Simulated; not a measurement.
CH$_{2}$BBrZn (SMILES [Br][Zn-]1[BH][CH+]1)

```yaml
atoms:
  - { symbol: C, position_ang: [0.5098, -1.1155, -0.9826] }
  - { symbol: B, position_ang: [0.6598, 0.1702, -1.3877] }
  - { symbol: Br, position_ang: [-2.7819, -1.7430, -3.4581] }
  - { symbol: Zn, position_ang: [-1.0113, -1.2923, -2.1731] }
  - { symbol: H, position_ang: [0.6827, 1.2743, -1.8236] }
  - { symbol: H, position_ang: [0.7258, -2.0247, -0.4287] }
```

Geometry: r2SCAN-D4/def2-SVP.

The calculation used isolated molecule in a Gaussian basis; Kohn-Sham density functional theory, functional PBE0.

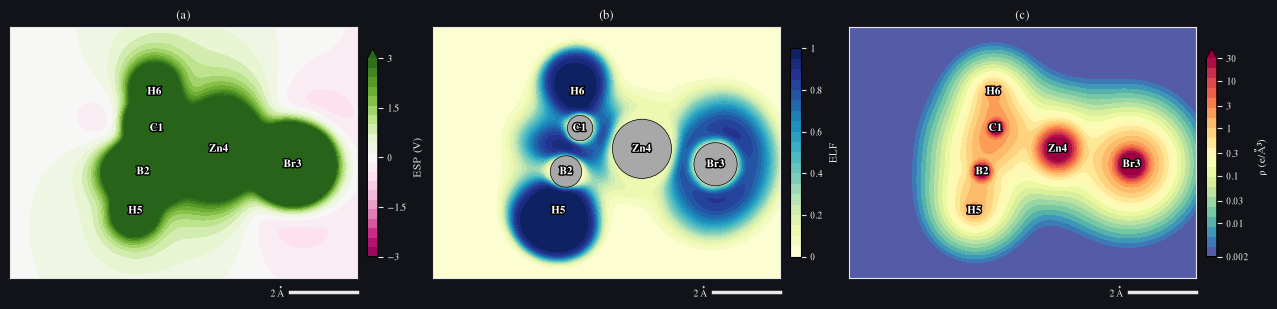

Figure 1. (a) electrostatic potential; (b) electron localisation function; (c) electron density on the molecular plane. Grey discs cover the atomic cores in the ELF map.

Question: Read the bonding off the picture.

Answer: Atoms in the plane: C, B, Br, Zn and H.
C–B (1.36 Å): ρ at the midpoint is about 1.9 e/Å³; the ELF peaks at about 0.90 between the atoms; a covalent bond.
C–Zn (1.94 Å): ρ is about 0.71 e/Å³ halfway; the ELF peaks at about 0.80 in the valence shell of C, 0.7 Å from its nucleus, and is about 0.35 at the midpoint.
Zn–Br (2.23 Å): ρ at the midpoint is about 0.67 e/Å³; the ELF peaks at about 0.75 in the valence shell of Br, 0.9 Å from its nucleus, and is about 0.60 at the midpoint.
Zn–B (2.36 Å): ρ is about 0.42 e/Å³ halfway; the ELF peaks at about 0.65 in the valence shell of B, 0.9 Å from its nucleus, and is about 0.45 at the midpoint.
C–H (1.09 Å): ρ at the midpoint is about 2 e/Å³; the ELF climbs to about 1 towards the hydrogen, as it does in any bond to H; an ordinary covalent bond to hydrogen.
The ELF also peaks beside Br3, away from the bonds: lone-pair regions.
In this plane, outside the dense part of the molecule, the potential is most negative (−0.5 V) near Br3.

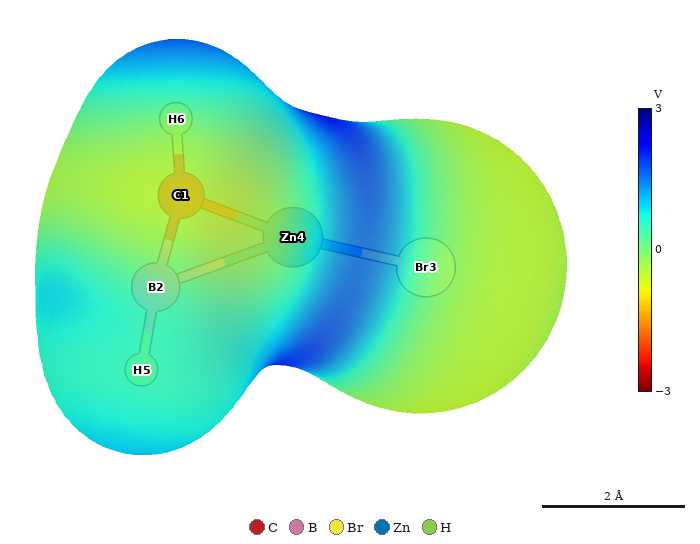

Figure 2. The electrostatic potential painted on the density surface at 0.002 e/bohr³, seen at a tilt; red is negative and blue positive.

Question: Describe the electrostatic potential map.

Answer: The most negative region (about −0.7 V, or −16 kcal/mol for a unit charge) lies over the π face of C1, the most positive (about +2.1 V, or +48 kcal/mol for a unit charge) over Zn4.

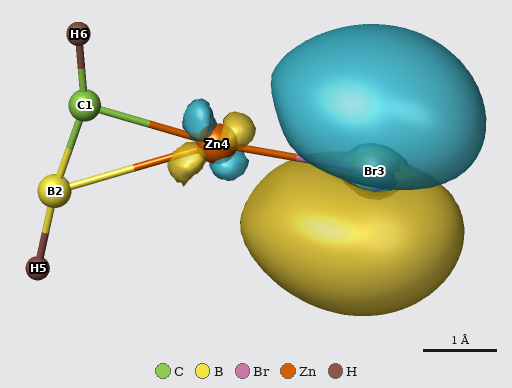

Figure 3. The HOMO−1 at ±0.08 Å⁻³ᐟ² (yellow and cyan are the two phases), seen at a tilt.

Question: What is the character of this orbital?

Answer: Its weight (Hirshfeld) is mainly on Br3 (about 90 %) and Zn4 (about 10 %); it is symmetric in the molecular plane (an in-plane orbital: σ, lone-pair or in-plane π type); largely a lone pair of Br3. Its energy is −8.41 eV.

Run time: the run behind this (6 atoms in its input) took 8.7 s of wall time on one thread of Intel Xeon 6975P-C (Granite Rapids). Launch command: `dft run input.yaml --threads 1 --pin off --max-ram 2610MiB --events-out events.jsonl --progress --plain --runs-dir runs`. The host was shared with other jobs. The program was a development build.
